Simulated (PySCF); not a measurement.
| atom | x (Å) | y (Å) | z (Å) |
| --- | --- | --- | --- |
| Be | -0.4894 | 0.0857 | -0.2433 |
| Cl | 0.5366 | 1.4613 | -0.6465 |
| Cl | -1.6461 | -1.4730 | 0.2357 |
| H | -1.7621 | -1.2489 | 1.5248 |

Geometry: PBE0-D3(BJ)/def2-SVPD.

Computed with wB97M-D3(BJ)/def2-TZVPD, SCF density, gas phase (PySCF 2.14.0).

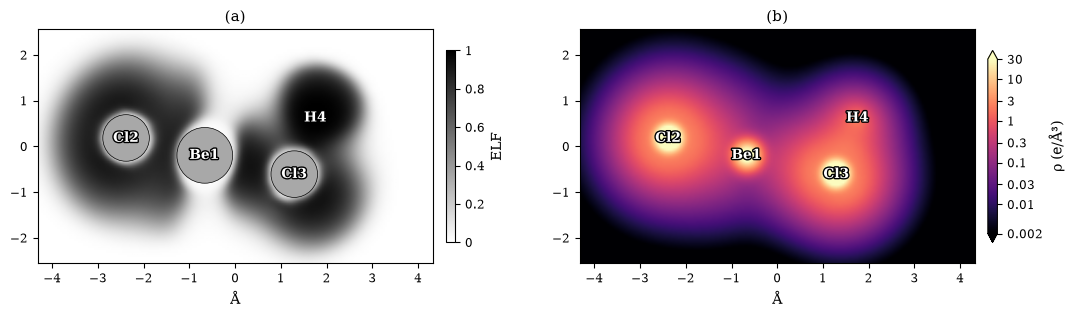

BeCl2H (charge +1). (a) ELF; (b) total electron density on the molecular plane. Grey discs cover the atomic cores in the ELF map.

### Interpret the plot.

- Atoms in the plane: Be, Cl and H.
- Be–Cl (1.76 Å): ρ is about 1.2 e/Å³ halfway; the ELF peaks at about 0.85 in the valence shell of Cl, 0.9 Å from its nucleus, and is about 0.85 at the midpoint.
- Cl–H (1.31 Å): the density is about 2 e/Å³ at the midpoint; the ELF climbs to about 1 towards the hydrogen, as it does in any bond to H: a covalent bond by its length.
- Be–Cl (2.00 Å): ρ at the midpoint is about 0.79 e/Å³; the ELF peaks at about 0.90 in the valence shell of Cl, 1.0 Å from its nucleus, and is about 0.90 at the midpoint.
- The ELF also peaks beside Cl3 and Cl2, away from the bonds: lone-pair regions.

Cost: the PySCF run behind this (4 atoms in its input) took 17 s on one thread of Arm Neoverse V1, with a peak memory of 0.44 GiB. The host was shared with other jobs.
